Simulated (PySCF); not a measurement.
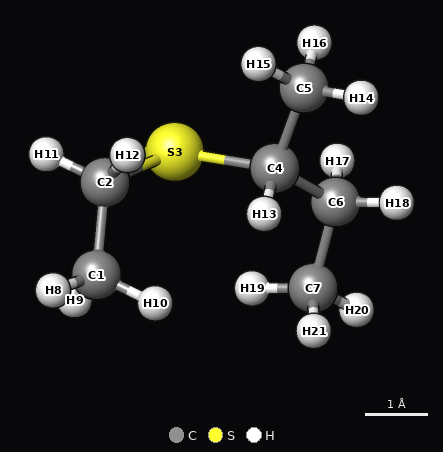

This is the input geometry for a relaxation of C₆H₁₄S. Style: ball-and-stick. Shown at a tilt.

The start comes from GFN2-xTB.

Computed with PBE0-D3(BJ)/def2-SVP geometry optimisation, gas phase in PySCF 2.14.0, density-fitted response routines.

```xyz
21

C    -2.2083   -1.3663   -0.4138
C    -2.0936    0.1137   -0.7275
S    -0.4188    0.5794   -1.2844
C     0.4675    0.6710    0.3310
C     0.4525    2.1057    0.8344
C     1.8848    0.1342    0.1592
C     1.9055   -1.3592   -0.1393
H    -3.2272   -1.6084   -0.1170
H    -1.9507   -1.9554   -1.2908
H    -1.5379   -1.6478    0.3961
H    -2.7480    0.3853   -1.5549
H    -2.3400    0.7320    0.1359
H    -0.0894    0.0261    1.0149
H     0.9130    2.1653    1.8194
H    -0.5678    2.4776    0.9067
H     1.0033    2.7476    0.1505
H     2.3700    0.6769   -0.6546
H     2.4439    0.3322    1.0779
H     1.3410   -1.5686   -1.0445
H     2.9265   -1.7036   -0.2824
H     1.4649   -1.9209    0.6827
```

Q: Where does the relaxation end?

A: The energy falls by 0.070 eV in 6 geometry steps. Largest force component: 0.75 eV/Å at the start, 0.0068 eV/Å at the end. H8 moves most after the best rigid fit: 0.37 Å. Largest moves by element: H 0.37 Å, C 0.24 Å, S 0.18 Å. Near-neighbour distances that change, for instance: C1–H10 1.088 → 1.101 Å, S3–C4 1.845 → 1.834 Å, C2–S3 1.825 → 1.815 Å. Among the angles between lasting bonds that change: H11–C2–H12 108.9° → 106.3°, H17–C6–H18 108.0° → 105.6°, C4–C6–C7 112.3° → 114.5°.

History of the run:

```csv
step,"E − E(0), eV","largest force component, eV/Å"
0,0.0000,0.7511
1,-0.0608,0.1207
2,-0.0632,0.0234
3,-0.0651,0.0540
4,-0.0677,0.0714
5,-0.0693,0.0368
6,-0.0695,0.0068
```

Final geometry:

```xyz
21

C    -2.3860   -1.2355   -0.3097
C    -2.0811    0.1652   -0.8073
S    -0.3609    0.4176   -1.3290
C     0.4788    0.5597    0.2947
C     0.3447    1.9650    0.8585
C     1.9378    0.1370    0.1317
C     2.1354   -1.3376   -0.1765
H    -3.4474   -1.3278   -0.0272
H    -2.1672   -1.9827   -1.0866
H    -1.7845   -1.4900    0.5764
H    -2.6782    0.3999   -1.7024
H    -2.3402    0.9278   -0.0546
H    -0.0162   -0.1597    0.9702
H     0.8064    2.0298    1.8580
H    -0.7092    2.2653    0.9559
H     0.8412    2.6939    0.1999
H     2.4007    0.7585   -0.6560
H     2.4660    0.3978    1.0655
H     1.6065   -1.6203   -1.0985
H     3.2014   -1.5793   -0.3017
H     1.7432   -1.9677    0.6382
```

The end point in the same view:

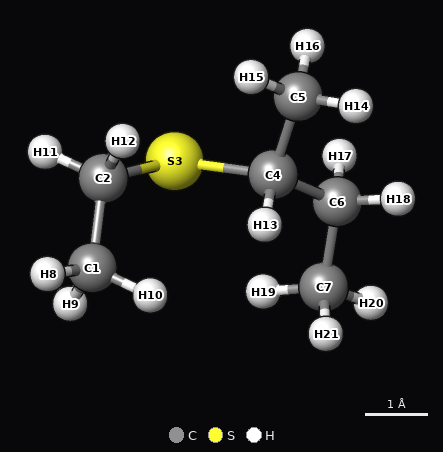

The PBE0-D3(BJ)/def2-SVP geometry optimisation behind this (21 atoms in its input) needed 80 s of wall time on one thread (processor not recorded).
